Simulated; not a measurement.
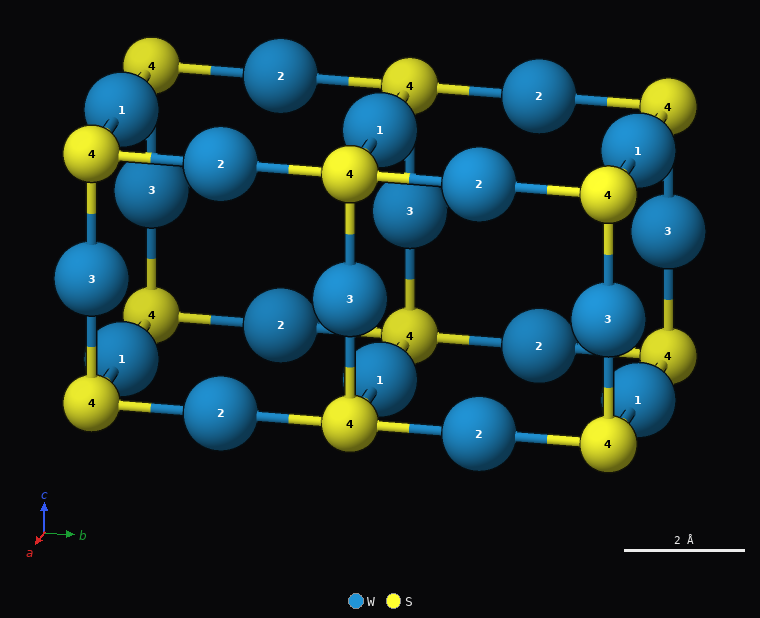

Figure 1. The input geometry (ball-and-stick view of the cell of the calculation, repeated 1 × 2 × 1, seen at an oblique angle; atoms are numbered from 1 in the order of the input).

## W₃S: single-point calculation

- system: W₃S (Pm-3m, 4 atoms in the cell)
- method: DFT r2SCAN, scalar-relativistic, plane waves, PAW, spin-polarised

The structure was made by swapping elements on the sites of another compound; it need not be a known phase. It belongs to a series of runs on one base structure; here: ReO3 type (Pm-3m, No. 221). Figures and captions count atoms from 1; the log counts them from 0 in places.

The input:
```yaml
crystal:
  lattice:
    - [4.435634653, 0.0, 0.0]
    - [0.0, 4.435634653, 0.0]
    - [0.0, 0.0, 4.435634653]
  atoms:
    - { symbol: W, position: [0.5, 0.0, 0.0] }
    - { symbol: W, position: [0.0, 0.5, 0.0] }
    - { symbol: W, position: [0.0, 0.0, 0.5] }
    - { symbol: S, position: [0.0, 0.0, 0.0] }
basis:
  ecutwfc: 500
kpoints:
  mp_grid: { grid: [4, 4, 4] }
hamiltonian:
  xc: r2scan
scf:
  occupations: { method: gaussian, width: 0.1 }
  lower_state_search: "off"
output:
  forces: true
  stress: true
  eigenvalues: true
  populations: true
magnetization:
  spin_polarized: true
```

Run on 1 thread of Intel Xeon @ 2.90GHz (Ice Lake), 192 GiB of memory available, shared host.

Launch command:
```bash
dft run input.yaml --threads 1 --pin off --max-ram 2560MiB --backend cpu --events-out ev --progress --plain --runs-dir out
```

Output:
```
band count auto-derived: 34 (N_el = 48.0; filled up to band 24; 29 by the electrons, moments and atoms)
Engine: dft, x86_64-unknown-linux-gnu
Pseudopotentials: kind: paw
Pseudopotential: W, paw, valence charge 14, recommended cutoff 500 eV (meta_gga), W.paw
Pseudopotential: S, paw, valence charge 6, recommended cutoff 500 eV (meta_gga), S.paw
Functional definition: r2SCAN
  parameter k0 = 0.174
  parameter k1 = 0.065
  parameter a1 = 4.9479
  exchange = r2scan_x(k0 = k0, k1 = k1, a1 = a1)
  correlation = r2scan_c
Crystal: 4 atoms, lattice volume = 87.270 Å³
Basis set: ecut = 500 eV, 2205 PW (Γ), exchange–correlation on 144×144×144 points (64 copies of the dense FFT grid, shifted against one another)
Bands: 34, of which v1, the nominal top of the filled ones, is band 24 counted from 1 (23 counted from 0)
Symmetry: 48 space group operations
Space group: Pm-3m (ITA 221), of the structure as read, at distance tolerance 4.4e-5 Å
k-points: 10 of 64
Non-local potential: W, projectors of the file, l = 0: 3, l = 1: 2, l = 2: 2, l = 3: 1
Non-local potential: S, projectors of the file, l = 0: 2, l = 1: 2, l = 2: 2
PAW form: soft (Blöchl's): semilocal exchange-correlation on the pseudo side does not see the compensation charge
PAW frozen core: W, regenerated for the run's functional (the file was generated under x = pbe(κ = 0.804, μ = 0.2195149727645171), c = pbe(β = 0.06672455060314922))
PAW frozen core: S, regenerated for the run's functional (the file was generated under x = pbe(κ = 0.804, μ = 0.2195149727645171), c = pbe(β = 0.06672455060314922))
PAW one-centre angular grid: W, 590 points (default); XC on 160 Gauss nodes
PAW one-centre angular grid: S, 302 points (default); XC on 160 Gauss nodes
Initial density: superposition of atomic densities (chi_scale 0.1, normalization cell, long waves kept (reshape's long-wave potential 0.00 eV rms))
Initial wavefunctions: pseudopotential atomic-orbital guess
Functional: x = r2scan, c = r2scan; τ floored in thin density (d = 2e-4 eV/Å³)
SCF iter   1: F=-32088.911868 eV  HF=-32089.729193 eV  |F-HF|=8.17e-1  |Δ(HF+E_count)|=         —  Δρ=2.04e-2 (↑2.04e-2 ↓2.04e-2)  dr2=1.69e0  dr2_τ=5.31e-2  dr2_m=0.00e0  M=0.000 μB ∫|m|=0.000 μB  β_m=0.30  ethr=3.10e-3  ⟨swp⟩=6.4  Hψ=1656  notcnv=0
preconditioner: auto → Kerker (q_TF=auto, 2.470 Å⁻¹)  [metal: Δε(μ)=0.053 eV  Ē_g=7.819 eV  σ=0.100 eV  W_gap=0.29  n_scr=26 (ndim 8)  ℏωp=19.5 eV  f_vac=0.025  D(μ)=7.85/eV (n_scr^D=92)]
spin=Collinear: Kerker preconditioning applied to the charge; magnetization (m = ρ↑ − ρ↓) channel mixes plain (no charge-response kernel on spin).
SCF iter   2: F=-32087.702778 eV  HF=-32085.873120 eV  |F-HF|=1.83e0  |Δ(HF+E_count)|=    3.86e0  Δρ=5.19e-2 (↑4.68e-2 ↓5.19e-2)  dr2=4.26e-1  dr2_τ=2.87e-1  dr2_m=1.87e0  M=5.714 μB ∫|m|=5.714 μB  ethr=3.10e-3  ⟨swp⟩=2.0  Hψ=529  notcnv=0  defer=23
Mixer restart at iter 2: flushing history
SCF iter   3: F=-32089.039716 eV  HF=-32088.964728 eV  |F-HF|=7.50e-2  |Δ(HF+E_count)|=         —  Δρ=3.24e-2 (↑3.24e-2 ↓2.49e-2)  dr2=8.46e-1  dr2_τ=9.08e-2  dr2_m=4.84e-1  M=2.711 μB ∫|m|=2.763 μB  β_m=0.30  ethr=8.88e-4  ⟨swp⟩=3.7  Hψ=1650  notcnv=0  defer=40
SCF iter   4: F=-32089.311960 eV  HF=-32089.028691 eV  |F-HF|=2.83e-1  |Δ(HF+E_count)|=   6.40e-2  Δρ=2.59e-2 (↑2.59e-2 ↓2.03e-2)  dr2=4.72e-1  dr2_τ=4.10e-3  dr2_m=3.19e-1  M=2.412 μB ∫|m|=2.475 μB  β_m=0.60  ethr=8.88e-4  ⟨swp⟩=2.0  Hψ=1079  notcnv=0  defer=48
SCF iter   5: F=-32089.645977 eV  HF=-32089.619438 eV  |F-HF|=2.65e-2  |Δ(HF+E_count)|=   5.91e-1  Δρ=3.64e-3 (↑3.46e-3 ↓3.64e-3)  dr2=8.95e-3  dr2_τ=8.80e-4  dr2_m=7.11e-3  M=1.546 μB ∫|m|=1.597 μB  β_m=0.74  ethr=8.88e-4  ⟨swp⟩=3.0  Hψ=1358  notcnv=0  defer=47
SCF iter   6: F=-32089.653670 eV  HF=-32089.650698 eV  |F-HF|=2.97e-3  |Δ(HF+E_count)|=   3.13e-2  Δρ=1.54e-3 (↑1.54e-3 ↓1.33e-3)  dr2=2.27e-3  dr2_τ=8.99e-5  dr2_m=1.16e-3  M=1.433 μB ∫|m|=1.465 μB  β_m=0.87  ethr=1.86e-5  ⟨swp⟩=2.1  Hψ=1313  notcnv=0  defer=46
SCF iter   7: F=-32089.656168 eV  HF=-32089.655624 eV  |F-HF|=5.45e-4  |Δ(HF+E_count)|=   4.93e-3  Δρ=5.62e-4 (↑5.62e-4 ↓5.20e-4)  dr2=2.37e-4  dr2_τ=1.30e-5  dr2_m=1.77e-4  M=1.308 μB ∫|m|=1.333 μB  β_m=0.94  ethr=4.73e-6  ⟨swp⟩=2.1  Hψ=1181  notcnv=0  defer=46
SCF iter   8: F=-32089.657285 eV  HF=-32089.656951 eV  |F-HF|=3.34e-4  |Δ(HF+E_count)|=   1.33e-3  Δρ=4.58e-4 (↑4.53e-4 ↓4.58e-4)  dr2=2.95e-5  dr2_τ=1.39e-5  dr2_m=1.59e-4  M=1.234 μB ∫|m|=1.258 μB  β_m=0.97  ethr=4.94e-7  ⟨swp⟩=2.6  Hψ=1236  notcnv=0  defer=46
SCF iter   9: F=-32089.658857 eV  HF=-32089.658625 eV  |F-HF|=2.32e-4  |Δ(HF+E_count)|=   1.67e-3  Δρ=4.31e-4 (↑3.55e-4 ↓4.31e-4)  dr2=3.60e-5  dr2_τ=1.10e-5  dr2_m=1.16e-4  M=1.108 μB ∫|m|=1.132 μB  β_m=0.98  ethr=6.14e-8  ⟨swp⟩=3.4  Hψ=1499  notcnv=0  defer=46
SCF iter  10: F=-32089.659655 eV  HF=-32089.659472 eV  |F-HF|=1.83e-4  |Δ(HF+E_count)|=   8.47e-4  Δρ=4.02e-4 (↑3.31e-4 ↓4.02e-4)  dr2=4.35e-5  dr2_τ=9.16e-6  dr2_m=9.76e-5  M=1.036 μB ∫|m|=1.061 μB  β_m=0.29  ethr=6.14e-8  ⟨swp⟩=3.0  Hψ=1317  notcnv=0  defer=46
SCF iter  11: F=-32089.660690 eV  HF=-32089.660556 eV  |F-HF|=1.34e-4  |Δ(HF+E_count)|=   1.08e-3  Δρ=3.37e-4 (↑2.67e-4 ↓3.37e-4)  dr2=4.24e-5  dr2_τ=1.89e-6  dr2_m=5.79e-5  M=0.929 μB ∫|m|=0.954 μB  β_m=1.00  ethr=6.14e-8  ⟨swp⟩=4.0  Hψ=1653  notcnv=0  defer=46
SCF iter  12: F=-32089.661545 eV  HF=-32089.661530 eV  |F-HF|=1.54e-5  |Δ(HF+E_count)|=   9.73e-4  Δρ=4.62e-4 (↑4.62e-4 ↓2.29e-4)  dr2=1.81e-4  dr2_τ=6.42e-6  dr2_m=4.76e-5  M=0.790 μB ∫|m|=0.813 μB  β_m=1.00  ethr=6.14e-8  ⟨swp⟩=3.6  Hψ=1559  notcnv=0  defer=46
SCF iter  13: F=-32089.661756 eV  HF=-32089.661676 eV  |F-HF|=8.02e-5  |Δ(HF+E_count)|=   1.46e-4  Δρ=2.54e-4 (↑1.73e-4 ↓2.54e-4)  dr2=6.60e-6  dr2_τ=1.78e-6  dr2_m=3.45e-5  M=0.697 μB ∫|m|=0.718 μB  β_m=1.00  ethr=6.14e-8  ⟨swp⟩=4.3  Hψ=1734  notcnv=0  defer=46
SCF iter  14: F=-32089.661714 eV  HF=-32089.661699 eV  |F-HF|=1.43e-5  |Δ(HF+E_count)|=   2.37e-5  Δρ=1.64e-4 (↑1.42e-4 ↓1.64e-4)  dr2=1.66e-5  dr2_τ=2.15e-6  dr2_m=1.44e-5  M=0.766 μB ∫|m|=0.788 μB  β_m=0.60  ethr=1.37e-8  ⟨swp⟩=4.2  Hψ=1743  notcnv=0  defer=46
SCF iter  15: F=-32089.661814 eV  HF=-32089.661798 eV  |F-HF|=1.58e-5  |Δ(HF+E_count)|=   9.84e-5  Δρ=1.30e-4 (↑1.30e-4 ↓7.96e-5)  dr2=4.91e-6  dr2_τ=8.69e-7  dr2_m=8.36e-6  M=0.697 μB ∫|m|=0.717 μB  β_m=0.77  ethr=1.37e-8  ⟨swp⟩=4.2  Hψ=1731  notcnv=0  defer=46
SCF iter  16: F=-32089.661830 eV  HF=-32089.661829 eV  |F-HF|=6.99e-7  |Δ(HF+E_count)|=   3.13e-5  Δρ=3.66e-5 (↑3.66e-5 ↓2.08e-5)  dr2=6.47e-7  dr2_τ=2.68e-8  dr2_m=5.71e-7  M=0.701 μB ∫|m|=0.721 μB  β_m=0.89  ethr=1.02e-8  ⟨swp⟩=3.1  Hψ=1268  notcnv=0  defer=46
SCF iter  17: F=-32089.661830 eV  HF=-32089.661829 eV  |F-HF|=1.20e-6  |Δ(HF+E_count)|=   2.63e-7  Δρ=2.95e-5 (↑2.56e-5 ↓2.95e-5)  dr2=5.23e-8  dr2_τ=3.85e-8  dr2_m=5.95e-7  M=0.689 μB ∫|m|=0.708 μB  β_m=0.94  ethr=2.08e-10  ⟨swp⟩=10.4  Hψ=3940  notcnv=0
iter 18 did not close the SCF: its close was put off for a magnetic moment that had not settled (scf_convergence_deferred on its scf_iter line)
SCF iter  18: F=-32089.661832 eV  HF=-32089.661832 eV  |F-HF|=4.25e-8  |Δ(HF+E_count)|=   2.74e-6  Δρ=5.83e-6 (↑5.83e-6 ↓5.14e-6)  dr2=4.57e-9  dr2_τ=1.23e-9  dr2_m=2.35e-8  M=0.693 μB ∫|m|=0.712 μB  β_m=0.97  ethr=1.09e-10  ⟨swp⟩=7.5  Hψ=3044  notcnv=0
iter 19 did not close the SCF: its close was put off for a magnetic moment that had not settled (scf_convergence_deferred on its scf_iter line)
SCF iter  19: F=-32089.661832 eV  HF=-32089.661832 eV  |F-HF|=3.19e-9  |Δ(HF+E_count)|=   1.49e-7  Δρ=1.98e-6 (↑6.62e-7 ↓1.98e-6)  dr2=1.15e-9  dr2_τ=1.09e-10  dr2_m=1.28e-9  M=0.695 μB ∫|m|=0.714 μB  β_m=0.99  ethr=9.53e-12  ⟨swp⟩=2.0  Hψ=2712  notcnv=0
SCF iter  20: F=-32089.661832 eV  HF=-32089.661832 eV  |F-HF|=8.73e-11  |Δ(HF+E_count)|=   6.52e-9  Δρ=2.32e-7 (↑1.93e-7 ↓2.32e-7)  dr2=1.95e-10  dr2_τ=3.97e-12  dr2_m=1.67e-11  M=0.695 μB ∫|m|=0.714 μB  ethr=2.40e-12  ⟨swp⟩=1.1  Hψ=2019  notcnv=0
SCF 1 converged in 20 iterations: F = -32089.661832 eV  dr2 = 1.95e-10
  greatest PAW one-centre occupation: 0.999 electrons in one spin orbital (limit 2), on the W atom at site 0 (counted from 0), in its partial waves of l = 0
```

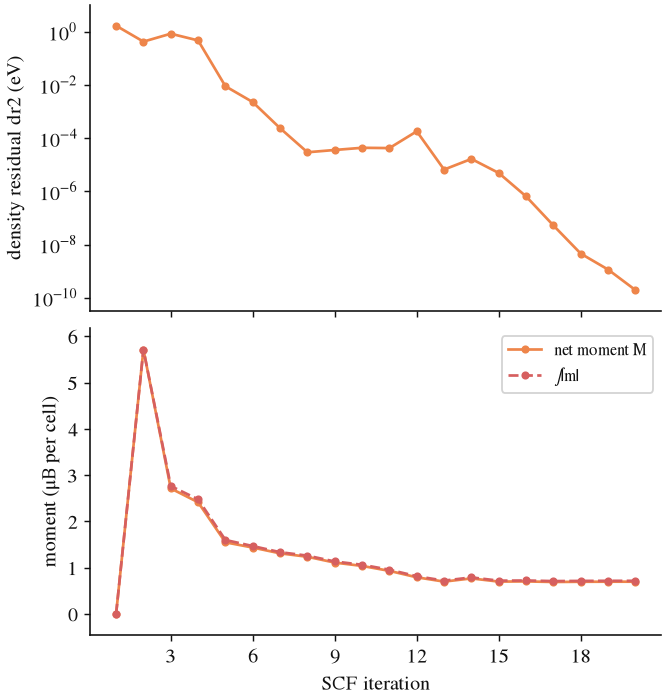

Figure 2. Convergence of the self-consistent field: density residual dr2 and magnetic moment against the SCF iteration. The residual falls unevenly and jumps up by a factor of two or more 2 times on the way down. The net moment goes from 0.0 to 0.7 μB per cell, with excursions between 0.0 and 5.7 on the way.

```
SCF converged after 20 iterations
Magnetization: 0.6948 μB (24.3474 up, 23.6526 down)
Absolute magnetization: 0.7152 μB (∫|ρ↑−ρ↓|, with the PAW one-centre terms)
Spin contamination: 0.0030 ħ² per cell (⟨S²⟩ above its minimum at these occupations)
Per-site moments (μB) at R_I (Å): [(0.12094646493571318, 0.9148496471812501), (0.12094646493571329, 0.9148496471812501), (0.12094646493571312, 0.9148496471812501), (0.015181343426375336, 0.9148496471812501)]
Free energy (F): -32089.661832 eV
Harris-Foulkes:  -32089.661832 eV  (|F-HF|=8.73e-11)
Internal energy: -32089.636208 eV  (E = F + TS)
E sigma→0 (E₀):  -32089.649020 eV
Entropy (-TS):   -0.025624 eV (-6.406 meV/atom)
Fermi energy:    12.518787 eV
--- Per-component energies (eV) ---
  E_band       = -675.191952
  E_kinetic    = 1461.344048
  E_local      = -3650.384826  (includes V_loc(G=0)·N_el)
  E_nonlocal   = 35.814784
  E_hartree    = 1353.998397
  E_xc         = -833.257880
  E_vxc        = -867.596933  (∫ρ·V_xc dr)
  E_paw        = -26391.053225  (= ΣΔE_a)
  E_vpaw       = -407.588821  (= ΣTr[D̂ρ^β])
  E_aug_tail   = -0.000134  (compensation charges beyond the density's cutoff)
  E_vtau       = 45.223466  (kinetic-family band-sum trace: ∫τ·v_τ [+ j·A + Jᵃ·Aᵃ] dr)
  E_ewald      = -4064.223758
  E_core_change = -1.873613  (= ΣΔE_core)
  E_smearing   = -0.025624  (= −TS)
  E_closure    = -0.000000  (closes the sum)
  Σ components = -32089.661832   (vs F -32089.661832, Δ=0.00e0)
--- Forces (eV/Å), atoms counted from 1 ---
  atom   1  W     -0.00000000    -0.00000000    -0.00000000
  atom   2  W      0.00000000     0.00000000    -0.00000000
  atom   3  W      0.00000000     0.00000000     0.00000000
  atom   4  S     -0.00000000    -0.00000000    -0.00000000
  max |Σ_I F_I| component: 2.66e-29 eV/Å
--- Stress (GPa, compression-positive) ---
       -4.893086       0.000000       0.000000
       -0.000000      -4.893086       0.000000
       -0.000000       0.000000      -4.893086
  P = ⅓ Tr σ = -4.8931 GPa (-48.931 kbar)
--- Band table (eV; the first three rows and the last of 20) ---
  k-point 0 ↑: bands = ["-63.4958", "-63.4595", "-63.4595", "-27.4572", "-27.4572", "-27.4572", "-26.9955", "-26.9955", "-26.9955", "-26.9661", "-26.9661", "-26.9661", "-5.7176", "7.2758", "7.2758", "7.2758", "7.5991", "8.6071", "8.6071", "8.6071", "9.9120", "9.9120", "11.7615", "11.7615", "13.7260", "13.7260", "13.7260", "15.6880", "16.0166", "16.0166", "16.0166", "18.2813", "18.2813", "18.2813"]
  k-point 1 ↑: bands = ["-63.4912", "-63.4641", "-63.4595", "-27.4393", "-27.4393", "-27.4339", "-27.0066", "-27.0054", "-27.0054", "-26.9972", "-26.9751", "-26.9751", "-5.3045", "5.0328", "6.7229", "6.7229", "8.1895", "8.7111", "9.4813", "9.4813", "10.0708", "10.5025", "11.7841", "12.8272", "13.4350", "13.6190", "13.6190", "14.8484", "15.3403", "15.3403", "16.0183", "16.7402", "18.8036", "19.3609"]
  k-point 2 ↑: bands = ["-63.4837", "-63.4714", "-63.4595", "-27.4198", "-27.4198", "-27.4053", "-27.0523", "-27.0218", "-27.0218", "-26.9989", "-26.9793", "-26.9793", "-4.8143", "3.4828", "6.3976", "6.3976", "8.8247", "9.1041", "9.8902", "10.1687", "10.1687", "11.5799", "11.7382", "12.2497", "13.1460", "13.5236", "13.6550", "13.6550", "14.6462", "14.6462", "16.0200", "17.1197", "18.5406", "19.6962"]
  k-point 9 ↓: bands = ["-63.3722", "-63.3722", "-63.3722", "-27.6286", "-27.0411", "-27.0411", "-27.0411", "-27.0024", "-27.0024", "-26.7668", "-26.7668", "-26.7668", "-2.6694", "2.8191", "2.8191", "2.8191", "10.2334", "11.6072", "11.6072", "11.6072", "11.7258", "11.7258", "11.7258", "13.3501", "13.3501", "13.3501", "14.6573", "14.6573", "15.7078", "15.7078", "15.7078", "17.5199", "17.5199", "17.5199"]
--- Löwdin populations: 4 sites ---
  site symbol       q [e]    m [muB]
     0      W     13.9126     0.2235
     1      W     13.9126     0.2235
     2      W     13.9126     0.2235
     3      S      5.5305    -0.0109
  spilling = 0.015243 (of n_electrons = 48.000000)
```

File populations.tsv:
```
# site	symbol	l	j	q_up	q_dn
# orbitals = lowdin
# n_electrons = 48.000000
# spilling = 0.015243
0	W	0_5S	-	0.989304	0.989191
0	W	0_6S	-	0.425481	0.415832
0	W	1_5P	-	2.995949	2.995584
0	W	2_5D	-	2.657304	2.443960
1	W	0_5S	-	0.989304	0.989191
1	W	0_6S	-	0.425481	0.415832
1	W	1_5P	-	2.995949	2.995584
1	W	2_5D	-	2.657304	2.443960
2	W	0_5S	-	0.989304	0.989191
2	W	0_6S	-	0.425481	0.415832
2	W	1_5P	-	2.995949	2.995584
2	W	2_5D	-	2.657304	2.443960
3	S	0_3S	-	0.700907	0.700024
3	S	1_3P	-	2.058895	2.070700
```

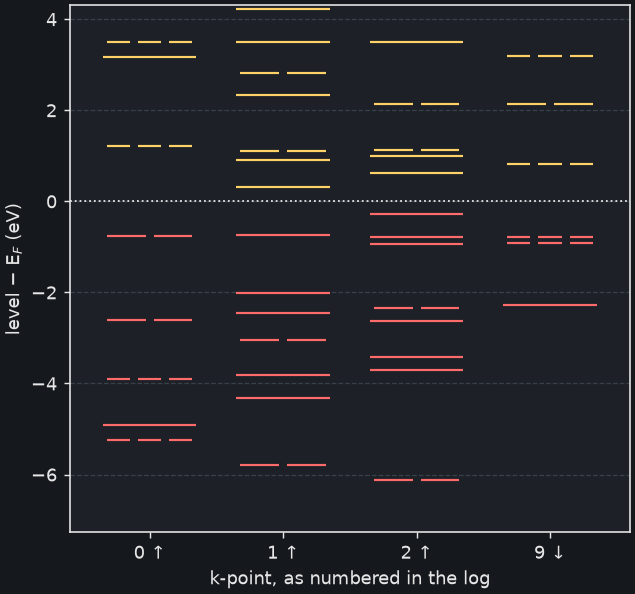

Figure 3. Kohn–Sham levels near the Fermi level (dotted) at the few k-points that the log prints; levels within 0.02 eV of each other stand side by side. The system is metallic on the full mesh.

Summary:

```json
{"quantity": "outcome", "value": "converged"}
{"quantity": "space group (tolerance 0.01 Å)", "value": "Pm-3m (221)"}
{"quantity": "electrons treated", "value": "48"}
{"quantity": "free energy", "value": "−32089.6618 eV"}
{"quantity": "Fermi energy", "value": "12.519 eV"}
{"quantity": "gap on the k-point mesh", "value": "none (metallic)"}
{"quantity": "net moment of the cell", "value": "0.69 μB"}
{"quantity": "integrated absolute moment", "value": "0.72 μB"}
{"quantity": "pressure", "value": "−4.89 GPa"}
{"quantity": "largest force (length of the vector)", "value": "under 0.001 eV/Å"}
{"quantity": "wall time", "value": "22 s"}
{"quantity": "peak memory", "value": "0.62 GiB"}
```

The electronic state found may not be the lowest one. The program warns: spin is on but no starting moments are given. Spin–orbit coupling is left out, which matters for W.
